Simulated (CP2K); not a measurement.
**GFN1-xTB run of CH7AlSn (SMILES [CH3][AlH][SnH3])**

What is the energy difference between two shapes of CH7AlSn at GFN1-xTB? 

The calculation is run with CP2K 2026.2.

2 further runs of the same task are left out: 2 set aside as unsound or not needed.

### 1 Starting point

The species is CH7AlSn (10 atoms), meant as a singlet with charge 0. SMILES: `[CH3][AlH][SnH3]`. The shape comes from GFN2-xTB, which is rough for such elements, and wasn't checked as a minimum.

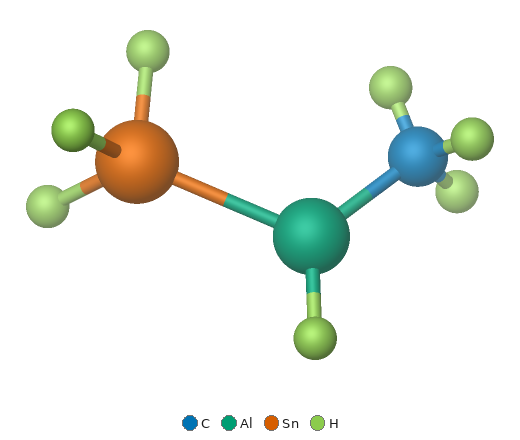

The structure, seen from a chosen angle (carbon blue, aluminium teal, tin orange, hydrogen green).

### 2 Energy and forces at GFN1-xTB

Contents of molecule.xyz:

```xyz
10

C     -1.356240     1.217060    -0.810510
Al     0.242700     0.086890    -1.058070
Sn     1.170620    -1.144140     1.069550
H     -1.175440     2.271530    -1.052840
H     -1.699530     1.186370     0.233150
H     -2.203650     0.901680    -1.431570
H      1.050990    -0.187230    -2.345280
H      1.164070    -2.816200     1.257240
H      0.153730    -0.730000     2.358180
H      2.652760    -0.785960     1.780160
```

Contents of molecule.inp:

```
&GLOBAL
    PROJECT molecule
    RUN_TYPE ENERGY_FORCE
    PRINT_LEVEL MEDIUM
&END
&FORCE_EVAL
    METHOD QS
    &DFT
        CHARGE 0
        MULTIPLICITY 1
        &QS
            METHOD XTB
            EPS_DEFAULT 1.0E-10
            &XTB
                GFN_TYPE 1
                CHECK_ATOMIC_CHARGES F
            &END
        &END
        &POISSON
            PERIODIC NONE
            POISSON_SOLVER ANALYTIC
        &END
        &SCF
            SCF_GUESS ATOMIC
            EPS_SCF 1.0E-07
            MAX_SCF 30
            &OT ON
                MINIMIZER CG
                PRECONDITIONER FULL_ALL
            &END
            &OUTER_SCF
                EPS_SCF 1.0E-07
                MAX_SCF 5
            &END
        &END
        &PRINT
            &MOMENTS
                PERIODIC F
                REFERENCE COM
                MAX_MOMENT 1
            &END
            &MO_CUBES
                NLUMO 5
                NHOMO -1
                WRITE_CUBE F
            &END
            &HIRSHFELD OFF
            &END
        &END
    &END
    # structure
    &SUBSYS
        # vacuum box
        &CELL
            ABC [angstrom] 14.9 15.1 14.7
            PERIODIC NONE
        &END
        &TOPOLOGY
            COORD_FILE_NAME molecule.xyz
            COORD_FILE_FORMAT XYZ
            &CENTER_COORDINATES
            &END
        &END
    &END
    # extra output
    &PRINT
        &FORCES ON
        &END
    &END
&END
```

Started as:

```
OMP_NUM_THREADS=1 cp2k.psmp -i molecule.inp > molecule.out 2>&1
```

The log of the run:

```text
CP2K| version string:                                       CP2K version 2026.2
[...]
 GLOBAL| Method name                                                        CP2K
[...]
 GLOBAL| Run type                                                   ENERGY_FORCE
[...]
                             - Atoms:                                         10
[...]
                             - Spherical basis functions:                     36
[...]
 Number of electrons:                                                         18
[...]
     1 OT CG       0.15E+00    0.0     0.03114020        -9.6414308006 -9.64E+00
[...]
    11 OT CG       0.12E+00    0.0     0.00000002        -9.6545581677 -2.88E-13
  *** SCF run converged in    11 steps ***
[...]
 TB_DIPOLE| Moment [Debye]         -0.94567514       0.95574452      -0.98228714
 TB_DIPOLE| Derivative [a.u.]       0.00000000       0.00000000       0.00000000
[...]
 ENERGY| Total FORCE_EVAL ( QS ) energy [hartree]             -9.654558167700545
 FORCES| Atomic forces [hartree/bohr]
 FORCES|   Atom     x               y               z               |f|
 FORCES|      1 -7.81955324E-04  4.77030392E-04  4.37556164E-05   9.17020543E-04
 FORCES|      2  5.07620826E-03 -8.39991353E-03  1.84559984E-02   2.09033565E-02
 FORCES|      3 -8.95734886E-03  1.19303953E-02 -2.10659706E-02   2.58136310E-02
 FORCES|      4  9.82658586E-04 -4.43728871E-05 -3.37095374E-04   1.03981736E-03
 FORCES|      5  1.79331334E-04  6.82338007E-05 -7.03524163E-04   7.29220013E-04
 FORCES|      6  4.22401332E-04 -7.51021590E-04 -5.38030638E-04   1.01584117E-03
 FORCES|      7  3.67099764E-04  1.71334904E-03 -7.84783403E-03   8.04107121E-03
 FORCES|      8  7.61558916E-04 -3.84036244E-03  2.43204412E-03   4.60903398E-03
 FORCES|      9 -1.31780159E-03 -6.40859099E-04  6.23891052E-03   6.40868987E-03
 FORCES|     10  3.26784757E-03 -5.12478997E-04  3.32174615E-03   4.68779905E-03
 FORCES| Sum     2.86229374E-17 -3.48028897E-17  1.52655666E-16
 FORCES| Total atomic force                                       1.59167415E-16
[...]
```

Wall time 0.64 s (1 thread of Arm Neoverse N1, shared host); peak memory 0.15 GiB.

### 3 The distorted shape, same level

Contents of molecule.xyz:

```xyz
10

C     -1.339487     1.208232    -0.806588
Al     0.367538     0.100635    -1.009061
Sn     1.249511    -1.134626     1.047213
H     -1.095655     2.254717    -1.096568
H     -1.659376     1.242130     0.229773
H     -2.253130     0.898656    -1.418751
H      1.112399    -0.213743    -2.318810
H      1.159936    -2.851676     1.212916
H      0.136783    -0.755321     2.346806
H      2.650808    -0.803722     1.800276
```

Contents of mol.inp:

```
&GLOBAL
 PROJECT_NAME mol
 RUN_TYPE ENERGY_FORCE
 PRINT_LEVEL MEDIUM
&END

&FORCE_EVAL
 METHOD QUICKSTEP
 &DFT
  CHARGE 0
  MULTIPLICITY 1
  &QS
   METHOD XTB
   EPS_DEFAULT 1.0E-10
   &XTB
    GFN_TYPE 1
    CHECK_ATOMIC_CHARGES F
   &END
  &END
  &POISSON
   PERIODIC NONE
   POISSON_SOLVER ANALYTIC
  &END
  &SCF
   SCF_GUESS ATOMIC
   EPS_SCF 1.0E-07
   MAX_SCF 30
   &OT ON
    MINIMIZER CG
    PRECONDITIONER FULL_ALL
   &END
   &OUTER_SCF
    EPS_SCF 1.0E-07
    MAX_SCF 5
   &END
  &END
  &PRINT
   &MOMENTS
    PERIODIC F
    REFERENCE COM
    MAX_MOMENT 1
   &END
   &MO_CUBES
    NLUMO 5
    NHOMO -1
    WRITE_CUBE F
   &END
   &HIRSHFELD OFF
   &END
  &END
 &END
 &SUBSYS
  &CELL
   ABC [angstrom] 14.9 15.1 14.7
   PERIODIC NONE
  &END
  &TOPOLOGY
   COORD_FILE_NAME molecule.xyz
   COORD_FILE_FORMAT XYZ
   &CENTER_COORDINATES
   &END
  &END
 &END
 &PRINT
  &FORCES ON
  &END
 &END
&END
```

Started as:

```
OMP_NUM_THREADS=1 cp2k.psmp mol.inp > mol.out
```

The log of the run:

```text
CP2K| version string:                                       CP2K version 2026.2
[...]
 GLOBAL| Method name                                                        CP2K
[...]
 GLOBAL| Run type                                                   ENERGY_FORCE
[...]
                             - Atoms:                                         10
[...]
                             - Spherical basis functions:                     36
[...]
 Number of electrons:                                                         18
[...]
     1 OT CG       0.15E+00    0.0     0.03117379        -9.6377043329 -9.64E+00
[...]
    10 OT CG       0.16E+00    0.0     0.00000009        -9.6509551544 -2.92E-12
  *** SCF run converged in    10 steps ***
[...]
 TB_DIPOLE| Moment [Debye]         -0.40459232       0.89132550      -0.78394331
 TB_DIPOLE| Derivative [a.u.]       0.00000000       0.00000000       0.00000000
[...]
 ENERGY| Total FORCE_EVAL ( QS ) energy [hartree]             -9.650955154361244
 FORCES| Atomic forces [hartree/bohr]
 FORCES|   Atom     x               y               z               |f|
 FORCES|      1 -1.22571239E-03 -3.08328687E-03 -2.04517107E-02   2.07191096E-02
 FORCES|      2 -1.43496586E-02 -4.26419280E-04  9.83731525E-03   1.74030833E-02
 FORCES|      3 -2.77021509E-02 -2.02756411E-03 -8.09926974E-03   2.89329977E-02
 FORCES|      4 -3.73620701E-03 -7.26232148E-03  8.89533867E-04   8.21534093E-03
 FORCES|      5 -2.08910180E-03 -3.42717899E-04  6.85503167E-03   7.17448682E-03
 FORCES|      6  2.17229534E-02  5.34490308E-03  1.11067878E-02   2.49762973E-02
 FORCES|      7  1.53105872E-03  2.62090829E-03 -8.85218843E-03   9.35812701E-03
 FORCES|      8  2.50884512E-03  5.88909700E-03  4.75724107E-04   6.41888469E-03
 FORCES|      9  6.35178182E-03 -2.10643696E-03 -3.25328197E-03   7.44083681E-03
 FORCES|     10  1.69881917E-02  1.39383823E-03  1.14920582E-02   2.05574523E-02
 FORCES| Sum    -3.46944695E-18 -3.13984949E-16 -3.98986399E-17
 FORCES| Total atomic force                                       3.16528809E-16
[...]
```

Run time: 0.62 s. Hardware: 1 thread of Arm Neoverse N1, shared host; peak memory 0.15 GiB.

### 4 What came out

Level: GFN1-xTB.

```
                                                  quantity         value
                                 first shape: total energy   -9.65456 Eh
    first shape: dipole moment (from atomic charges alone)        1.67 D
                                  first shape: HOMO energy     -11.05 eV
                            first shape: dispersion energy  -7.06 kJ/mol
                     first shape: largest force on an atom    1.327 eV/Å
                             distorted shape: total energy   -9.65096 Eh
distorted shape: dipole moment (from atomic charges alone)        1.25 D
                              distorted shape: HOMO energy     -11.14 eV
                        distorted shape: dispersion energy  -7.07 kJ/mol
                 distorted shape: largest force on an atom    1.488 eV/Å
                    energy change with the atoms displaced      0.098 eV
```

With the atoms displaced the energy rises by 0.10 eV (9.5 kJ/mol). The first shape isn't relaxed at this level, so the change isn't measured from a minimum. The largest force (first shape) is 1.33 eV/Å: the shape isn't a stationary point for this species at this level. The dipole (first shape) comes from point charges on the atoms alone, without atomic dipoles, so it is partial. The dipole (distorted shape) comes from point charges on the atoms alone, without atomic dipoles, so it is partial.
